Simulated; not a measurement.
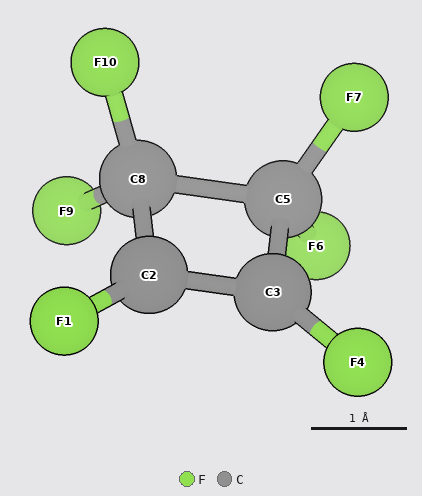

Figure 1. The structure as given in the input (ball-and-stick view, seen at a tilt; atoms are numbered from 1 in the order of the input).

# Geometry relaxation of C4F6

The run: geometry relaxation of C4F6, SMILES FC1=C(F)C(F)(F)C1(F)F. Method and program: CAM-B3LYP/STO-6G, RKS, dispersion D3(BJ)-ATM, sfX2C.

The geometry comes from this level: PBE0-D4/def2-TZVP. Figures and captions count atoms from 1; the log counts them from 0 in places.

**Input**
```yaml
crystal:
  periodic: [false, false, false]
  atoms:
    - {symbol: F, position_ang: [-0.072120, -2.316230, 0.763630]}
    - {symbol: C, position_ang: [-0.087540, -1.109800, 0.277030]}
    - {symbol: C, position_ang: [-0.606330, -0.538520, -0.811440]}
    - {symbol: F, position_ang: [-1.305940, -0.957560, -1.825060]}
    - {symbol: C, position_ang: [-0.097240, 0.828870, -0.479530]}
    - {symbol: F, position_ang: [-1.021680, 1.768480, -0.236800]}
    - {symbol: F, position_ang: [0.801770, 1.353470, -1.323900]}
    - {symbol: C, position_ang: [0.512470, 0.157580, 0.799350]}
    - {symbol: F, position_ang: [0.026610, 0.614420, 1.961950]}
    - {symbol: F, position_ang: [1.849980, 0.199290, 0.874760]}
basis:
  gaussian:
    orbitals: STO-6G.json
    fitting:
      mean_field: def2-universal-jfit.json
hamiltonian:
  xc: {name: CAM-B3LYP}
  dispersion: d3bjatm
  pseudopotentials:
    relativity: scalar
scf:
  lower_state_search: "off"
relax: {}
```

Launched with:
```bash
dft run input.yaml --threads 1 --pin off --max-ram 3480MiB --events-out events.jsonl --progress --plain --runs-dir runs
```

**The program's output**
```
The last accepted step is kept in runs//last_step.txt (removed where the run ends without a failure and the disk answers)
Functional definition: CAM-B3LYP
  name "CAM-B3LYP"
  parameter alpha = 0.19
  parameter beta = 0.46
  parameter omega = 0.33/bohr
  parameter ac = 0.81
  exchange = (1 - alpha - beta)*b88_x + beta*b88_x_sr(omega) + alpha*exact_x + beta*exact_x_lr(omega)
  correlation = (1 - ac)*vwn5_c + ac*lyp_c
these checks for a lower state are left out or cut short: stability, starts, cluster_reference, orbital_swaps, neighbouring_geometries, increment
490 factors; integrals over basis functions are off by at most 1.8e-2 eV
490 factors; integrals over basis functions are off by at most 3.2e-7 eV
mean field evaluation 1: about -20350.6451 eV, gradient 4.2e1 eV
mean field evaluation 2: about -20350.4767 eV, gradient 4.9e1 eV
mean field evaluation 4: about -20356.3020 eV, gradient 1.2e0 eV
mean field evaluation 8: about -20356.3021 eV, gradient 3.5e-3 eV
mean field -20356.30213588 eV, -748.0803054966 hartree, gradient 1.5e-6 eV, S^2 0.000000; 0 other end points of the search recorded, 0 dependent functions left out
the calculation of the forces begins
reference -20356.30220767 eV, -748.0803081347 hartree; 39, 39 occupied and 11, 11 virtual orbitals, 490 factors
relax step   1: F+E_penalty+E_count = -20356.46054259 eV  Δ(F+E_penalty+E_count) = +0.000e0 eV  max|allowed force component| = 2.835e0 eV/Å  Δτ_max = 0.0000 Å  (13 SCF iters, accepted)
these checks for a lower state are left out or cut short: stability, starts, cluster_reference, orbital_swaps, neighbouring_geometries, increment
490 factors; integrals over basis functions are off by at most 1.8e-2 eV
490 factors; integrals over basis functions are off by at most 3.2e-7 eV
mean field evaluation 16: about -20356.9295 eV, gradient 4.2e0 eV
mean field -20356.98490304 eV, -748.1053967266 hartree, gradient 1.6e-6 eV, S^2 0.000000; 0 other end points of the search recorded, 0 dependent functions left out
the calculation of the forces begins
reference -20356.98497661 eV, -748.1053994304 hartree; 39, 39 occupied and 11, 11 virtual orbitals, 490 factors
relax step   2: F+E_penalty+E_count = -20357.14313196 eV  Δ(F+E_penalty+E_count) = -6.826e-1 eV  max|allowed force component| = 6.293e-1 eV/Å  Δτ_max = 0.0686 Å  (16 SCF iters, accepted)
these checks for a lower state are left out or cut short: stability, starts, cluster_reference, orbital_swaps, neighbouring_geometries, increment
490 factors; integrals over basis functions are off by at most 1.8e-2 eV
490 factors; integrals over basis functions are off by at most 3.2e-7 eV
mean field -20357.03996363 eV, -748.1074201662 hartree, gradient 2.8e-6 eV, S^2 0.000000; 0 other end points of the search recorded, 0 dependent functions left out
the calculation of the forces begins
reference -20357.04003782 eV, -748.1074228926 hartree; 39, 39 occupied and 11, 11 virtual orbitals, 490 factors
relax step   3: F+E_penalty+E_count = -20357.19773032 eV  Δ(F+E_penalty+E_count) = -5.460e-2 eV  max|allowed force component| = 2.063e-1 eV/Å  Δτ_max = 0.0283 Å  (14 SCF iters, accepted)
these checks for a lower state are left out or cut short: stability, starts, cluster_reference, orbital_swaps, neighbouring_geometries, increment
490 factors; integrals over basis functions are off by at most 1.8e-2 eV
490 factors; integrals over basis functions are off by at most 3.2e-7 eV
mean field evaluation 32: about -20357.0412 eV, gradient 2.3e-6 eV
mean field -20357.04116486 eV, -748.1074643107 hartree, gradient 2.3e-6 eV, S^2 0.000000; 0 other end points of the search recorded, 0 dependent functions left out
the calculation of the forces begins
reference -20357.04123912 eV, -748.1074670396 hartree; 39, 39 occupied and 11, 11 virtual orbitals, 490 factors
relax step   4: F+E_penalty+E_count = -20357.19889124 eV  Δ(F+E_penalty+E_count) = -1.161e-3 eV  max|allowed force component| = 5.081e-2 eV/Å  Δτ_max = 0.0041 Å  (13 SCF iters, accepted)
these checks for a lower state are left out or cut short: stability, starts, cluster_reference, orbital_swaps, neighbouring_geometries, increment
490 factors; integrals over basis functions are off by at most 1.8e-2 eV
490 factors; integrals over basis functions are off by at most 3.2e-7 eV
mean field -20357.04116512 eV, -748.1074643202 hartree, gradient 7.3e-7 eV, S^2 0.000000; 0 other end points of the search recorded, 0 dependent functions left out
the calculation of the forces begins
reference -20357.04123940 eV, -748.1074670497 hartree; 39, 39 occupied and 11, 11 virtual orbitals, 490 factors
relax step   5: F+E_penalty+E_count = -20357.19888541 eV  Δ(F+E_penalty+E_count) = +5.831e-6 eV  max|allowed force component| = 7.054e-2 eV/Å  Δτ_max = 0.0028 Å  (12 SCF iters, rejected (line search))
these checks for a lower state are left out or cut short: stability, starts, cluster_reference, orbital_swaps, neighbouring_geometries, increment
490 factors; integrals over basis functions are off by at most 1.8e-2 eV
490 factors; integrals over basis functions are off by at most 3.2e-7 eV
mean field -20357.04124277 eV, -748.1074671736 hartree, gradient 8.1e-7 eV, S^2 0.000000; 0 other end points of the search recorded, 0 dependent functions left out
the calculation of the forces begins
reference -20357.04131703 eV, -748.1074699027 hartree; 39, 39 occupied and 11, 11 virtual orbitals, 490 factors
relax step   6: F+E_penalty+E_count = -20357.19897528 eV  Δ(F+E_penalty+E_count) = -8.404e-5 eV  max|allowed force component| = 7.256e-3 eV/Å  Δτ_max = 0.0014 Å  (12 SCF iters, accepted)
```

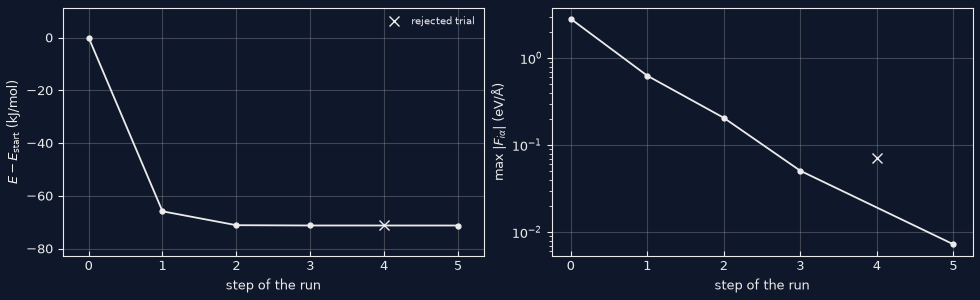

Figure 2. Progress of the relaxation, step by step (the first geometry is step 0 here and step 1 in the log).

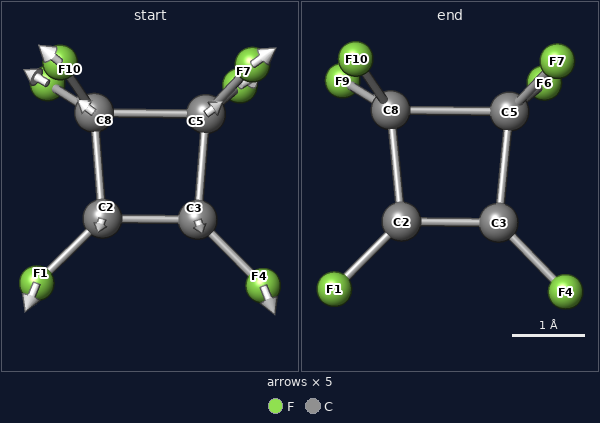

Figure 3. Before (left) and after (right) the relaxation, at one scale (ball-and-stick view, seen at a tilt). The white arrows give the displacements, magnified 5 times. Over 5 geometry steps the energy falls by 71.2 kJ/mol. The largest force component goes from 2.8 to 0.0073 eV/Å. The line search rejected the trial step at point 4 (counted from 0) and went back. The largest moves after the best rigid fit, 0.091 Å, are those of F1 and F4. Largest moves by element: F 0.091 Å, C 0.061 Å. Among the contacts that change: C5–C8 1.568 → 1.666 Å, C2–C8 1.496 → 1.577 Å, C3–F4 1.301 → 1.346 Å, C5–F6 1.340 → 1.382 Å. (Atoms are counted from 1 in the order of the input.)

```
Total energy: -20357.19904954 eV, -748.1132664655 hartree
Relativity: scalar
Atom 0 at    -0.090149    -2.405320     0.767220 Å, force    -0.001538     0.000193    -0.002646 eV/Å
Atom 1 at    -0.097392    -1.152277     0.276625 Å, force     0.001053     0.000317     0.001558 eV/Å
Atom 2 at    -0.627154    -0.568969    -0.834689 Å, force    -0.000230     0.001658    -0.000912 eV/Å
Atom 3 at    -1.350633    -1.017440    -1.876948 Å, force     0.000679    -0.002240     0.001981 eV/Å
Atom 4 at    -0.102666     0.882005    -0.508968 Å, force     0.000537     0.007256    -0.001946 eV/Å
Atom 5 at    -1.062944     1.843415    -0.258527 Å, force     0.001501    -0.003568    -0.001473 eV/Å
Atom 6 at     0.825034     1.413640    -1.384124 Å, force    -0.003022    -0.002506     0.001196 eV/Å
Atom 7 at     0.545017     0.168868     0.849680 Å, force     0.003967     0.003428     0.005406 eV/Å
Atom 8 at     0.036450     0.632935     2.047664 Å, force     0.000793    -0.002784    -0.002917 eV/Å
Atom 9 at     1.924419     0.203144     0.922057 Å, force    -0.003739    -0.001754    -0.000248 eV/Å
Dipole moment:    -0.050761    -0.120588    -0.039097 e Å
Checks for a lower state left out: stability, starts, cluster_reference, orbital_swaps, neighbouring_geometries, increment
```

**Trajectory as extended XYZ (Å, eV, eV/Å), 6 frames, from step=1 to step=6**
```
10
Properties=species:S:1:pos:R:3:forces:R:3 step=1 energy=-20356.46054
F    -0.0721   -2.3162    0.7636    0.0291  -2.6282   1.0524
C    -0.0875   -1.1098    0.2770   -0.3499  -0.8542  -0.2614
C    -0.6063   -0.5385   -0.8114   -0.3629  -0.8398  -0.2877
F    -1.3059   -0.9576   -1.8251   -1.5227  -0.9198  -2.2030
C    -0.0972    0.8289   -0.4795   -0.1467   1.0267  -0.6395
F    -1.0217    1.7685   -0.2368   -1.9804   1.9371   0.6108
F     0.8018    1.3535   -1.3239    1.9781   1.0362  -1.7494
C     0.5125    0.1576    0.7994    0.6436   0.1551   1.0230
F     0.0266    0.6144    1.9620   -1.1234   0.9940   2.4074
F     1.8500    0.1993    0.8748    2.8352   0.0928   0.0473
10
Properties=species:S:1:pos:R:3:forces:R:3 step=2 energy=-20357.14313
F    -0.0809   -2.3834    0.7744   -0.0124  -0.5713   0.1974
C    -0.0944   -1.1443    0.2786   -0.2390  -0.2312  -0.3127
C    -0.6237   -0.5616   -0.8317   -0.0452  -0.4444   0.0937
F    -1.3414   -0.9954   -1.8699   -0.3242  -0.2281  -0.4566
C    -0.1018    0.8585   -0.4986   -0.0199   0.6293  -0.2738
F    -1.0473    1.8222   -0.2417   -0.4139   0.3511   0.0922
F     0.8258    1.3959   -1.3585    0.3660   0.1734  -0.3727
C     0.5312    0.1615    0.8293    0.3691   0.2008   0.5430
F     0.0297    0.6365    2.0174   -0.2302   0.1489   0.4770
F     1.9028    0.2101    0.9006    0.5498  -0.0286   0.0124
10
Properties=species:S:1:pos:R:3:forces:R:3 step=3 energy=-20357.19773
F    -0.0877   -2.4028    0.7705   -0.0073  -0.0473   0.0057
C    -0.0971   -1.1521    0.2770   -0.0405  -0.0265  -0.0577
C    -0.6271   -0.5685   -0.8348   -0.0004  -0.0706   0.0263
F    -1.3501   -1.0128   -1.8779   -0.0245  -0.0284  -0.0303
C    -0.1022    0.8777   -0.5065   -0.0267   0.2063  -0.1234
F    -1.0620    1.8414   -0.2563    0.0192  -0.0298  -0.0013
F     0.8259    1.4117   -1.3819   -0.0188  -0.0211   0.0213
C     0.5424    0.1680    0.8456    0.1285   0.0356   0.2019
F     0.0350    0.6335    2.0450    0.0043  -0.0134  -0.0325
F     1.9229    0.2038    0.9194   -0.0337  -0.0047  -0.0099
10
Properties=species:S:1:pos:R:3:forces:R:3 step=4 energy=-20357.19889
F    -0.0894   -2.4051    0.7684   -0.0044  -0.0039  -0.0059
C    -0.0975   -1.1527    0.2766    0.0005   0.0048  -0.0009
C    -0.6273   -0.5693   -0.8349    0.0026   0.0026   0.0033
F    -1.3508   -1.0163   -1.8777   -0.0006  -0.0080   0.0020
C    -0.1026    0.8812   -0.5085   -0.0076   0.0508  -0.0320
F    -1.0629    1.8435   -0.2583    0.0165  -0.0230  -0.0033
F     0.8252    1.4137   -1.3840   -0.0172  -0.0153   0.0168
C     0.5445    0.1687    0.8489    0.0320   0.0073   0.0508
F     0.0363    0.6331    2.0476    0.0059  -0.0114  -0.0254
F     1.9245    0.2033    0.9219   -0.0278  -0.0037  -0.0053
10
Properties=species:S:1:pos:R:3:forces:R:3 step=5 energy=-20357.19889 accepted=F
F    -0.0909   -2.4056    0.7660    0.0045   0.0131   0.0029
C    -0.0968   -1.1516    0.2774   -0.0407   0.0043  -0.0705
C    -0.6270   -0.5678   -0.8349    0.0174  -0.0600   0.0524
F    -1.3505   -1.0187   -1.8762    0.0059   0.0118   0.0052
C    -0.1025    0.8822   -0.5088   -0.0054   0.0324  -0.0210
F    -1.0634    1.8436   -0.2591    0.0111  -0.0069   0.0016
F     0.8248    1.4137   -1.3848   -0.0055  -0.0032   0.0115
C     0.5451    0.1691    0.8497    0.0207   0.0040   0.0329
F     0.0365    0.6325    2.0482    0.0044   0.0004  -0.0125
F     1.9247    0.2026    0.9225   -0.0122   0.0042  -0.0025
10
Properties=species:S:1:pos:R:3:forces:R:3 step=6 energy=-20357.19897
F    -0.0901   -2.4053    0.7672   -0.0015   0.0002  -0.0026
C    -0.0974   -1.1523    0.2766    0.0011   0.0003   0.0016
C    -0.6272   -0.5690   -0.8347   -0.0002   0.0017  -0.0009
F    -1.3506   -1.0174   -1.8769    0.0007  -0.0022   0.0020
C    -0.1027    0.8820   -0.5090    0.0005   0.0073  -0.0019
F    -1.0629    1.8434   -0.2585    0.0015  -0.0036  -0.0015
F     0.8250    1.4136   -1.3841   -0.0030  -0.0025   0.0012
C     0.5450    0.1689    0.8497    0.0040   0.0034   0.0054
F     0.0365    0.6329    2.0477    0.0008  -0.0028  -0.0029
F     1.9244    0.2031    0.9221   -0.0037  -0.0018  -0.0002
```

**Summary**

- outcome: converged
- total energy: −748.113266 hartree
- SCF energy: −748.107470 hartree
- dispersion energy: −0.005797 hartree
- basis functions: 50
- largest force: 0.008 eV/Å
- dipole moment: 0.66 D
- hardware: 1 thread of Arm Neoverse V2, 24 GiB of memory available, shared host
- wall time: 15 s
- peak memory: 0.15 GiB
